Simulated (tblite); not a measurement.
# Energy and gradient calculation of CH5O2Sn

CH5O2Sn, multiplicity 2, computed with GFN1-xTB, R-SCC (tblite 0.8.0).

A bond length was changed on purpose from its optimised value.

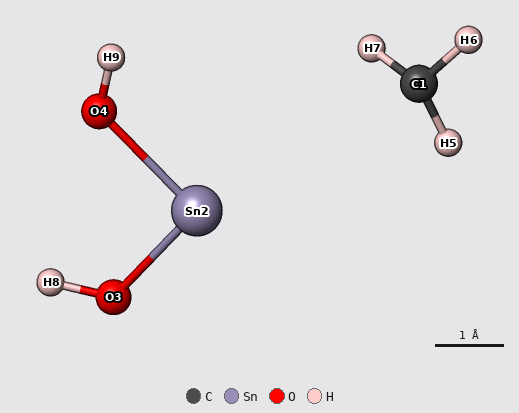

The structure (ball-and-stick view, seen at a tilt; atoms are numbered from 1 in the order of the input). Sticks mark near contacts. Bond lengths as drawn: C–H 1.08 Å, H–O 0.95 to 0.96 Å and O–Sn 2.05 to 2.08 Å.

The input (script.py)
```python
import json
import numpy as np
from ase import Atoms
from ase.units import Bohr
from tblite.ase import TBLite
from ase.units import Debye

atoms = Atoms(["C", "Sn", "O", "O", "H", "H", "H", "H", "H"], positions=Bohr * np.array([
    [-1.218021, 6.159933, -5.847485],
    [1.452028, -0.444596, 1.422435],
    [1.841557, -3.771062, -0.538837],
    [-1.845336, -1.464802, 3.320948],
    [0.229301, 6.026820, -7.278310],
    [-1.367498, 8.016022, -5.009033],
    [-3.010596, 5.387885, -6.443902],
    [0.751620, -5.109177, -0.005442],
    [-2.658656, -0.391136, 4.517957],
]))
start = atoms.get_positions()

atoms.calc = TBLite(method="GFN1-xTB", multiplicity=2, accuracy=0.1)
print(f"Energy: {atoms.get_potential_energy():.6f} eV")
print(f"Dipole: {np.linalg.norm(atoms.get_dipole_moment()) / Debye:.4f} D")
for a, q in zip(atoms, atoms.get_charges()):
    print(f"{a.symbol}{a.index + 1} {q:+.4f}")
print("Forces (eV/angstrom):")
for a, F in zip(atoms, atoms.get_forces()):
    print(f"{a.symbol:<2} {F[0]:11.6f} {F[1]:11.6f} {F[2]:11.6f}")
json.dump(dict(energy=atoms.get_potential_energy(), forces=atoms.get_forces().tolist(), dipole=atoms.get_dipole_moment().tolist(), charges=atoms.get_charges().tolist(),
               symbols=atoms.get_chemical_symbols(), start=start.tolist(), final=atoms.positions.tolist()), open("results.json", "w"))
```

Run on 1 thread of Intel Xeon @ 2.50GHz (Skylake/Cascade Lake), 189 GiB of memory available, shared host.

Run as:
```bash
python script.py
```

Output
```
------------------------------------------------------------
  cycle        total energy    energy error   density error
------------------------------------------------------------
      1     -16.40557124296  -1.6499193E+01   6.9884799E-01
      2     -16.64139749729  -2.3582625E-01   2.8935628E-01
      3     -16.64666158134  -5.2640840E-03   9.8621786E-02
      4     -16.64704211490  -3.8053355E-04   3.1170866E-02
      5     -16.64816665358  -1.1245387E-03   1.4596470E-02
      6     -16.64847315457  -3.0650099E-04   1.6858733E-04
      7     -16.64847312009   3.4480575E-08   2.0479929E-04
      8     -16.64847316711  -4.7021633E-08   6.1272395E-05
      9     -16.64847317201  -4.9020166E-09   1.1528828E-05
     10     -16.64847317220  -1.8845725E-10   5.0766122E-07
------------------------------------------------------------

 total:                                   0.008 sec
Energy: -453.028030 eV
Dipole: 5.8029 D
C1 -0.1112
Sn2 +0.6682
O3 -0.6556
O4 -0.6660
H5 +0.0375
H6 +0.0348
H7 +0.0390
H8 +0.3365
H9 +0.3169
Forces (eV/angstrom):
C    -0.314861    0.579545   -0.699676
Sn   -0.566830   -0.759295   -0.074152
O    -0.330290    0.519151    0.706172
O     0.842108    0.595076   -0.259338
H     0.194883   -0.203035    0.185673
H     0.099220   -0.149793    0.275714
H     0.023012   -0.231058    0.244142
H     0.176408   -0.079201   -0.315035
H    -0.123650   -0.271390   -0.063501
```

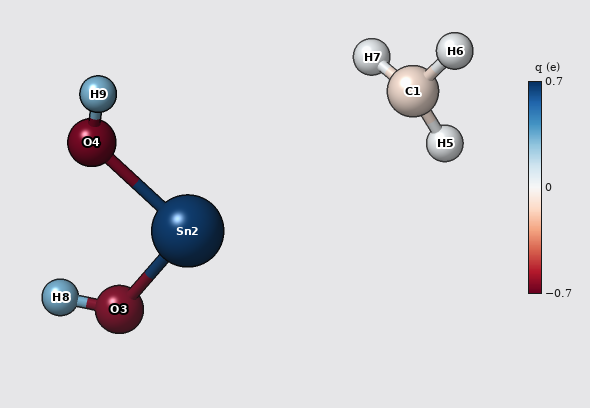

Mulliken charges, as the colour of each atom (ball-and-stick view, seen at an oblique angle; atoms are numbered from 1 in the order of the input). By element: C −0.11, Sn +0.67, O −0.67 to −0.66 and H +0.03 to +0.34 e.

Key numbers

| quantity | value |
| --- | --- |
| outcome | converged |
| total energy | −16.648473 hartree |
| largest force | 1.063 eV/Å |
| dipole moment | 5.80 D |
| peak memory | 0.067 GiB |

The record of the run, not the program, notes: no spin polarisation.

The tblite run behind this (9 atoms in its input) took 0.35 s on one thread of Intel Xeon at 2.5 GHz (Skylake/Cascade Lake). The machine was shared with other jobs, which can slow a run.
